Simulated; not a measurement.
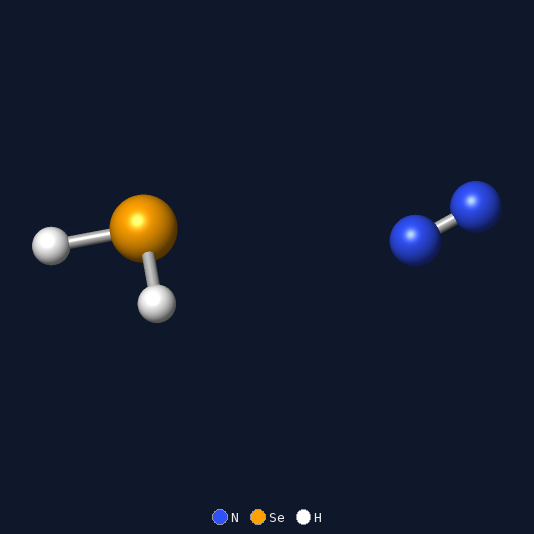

Geometry: a pair of rigid molecules at a changed separation. Level of theory: RKS PBE0-D4/def2-TZVPPD.

What does the calculation give?

The species is H2N2Se (`N#N.[SeH2]`).
- HOMO energy (Kohn–Sham orbital): −7.13 eV
- LUMO energy (Kohn–Sham orbital): −0.55 eV
- HOMO–LUMO gap: 6.57 eV

Timing: the PBE0-D4/def2-TZVPPD run behind this (5 atoms in its input) took 1.9 s of wall time on 2 threads of Intel Xeon Platinum 8488C. The host was shared, and the program was a development build.
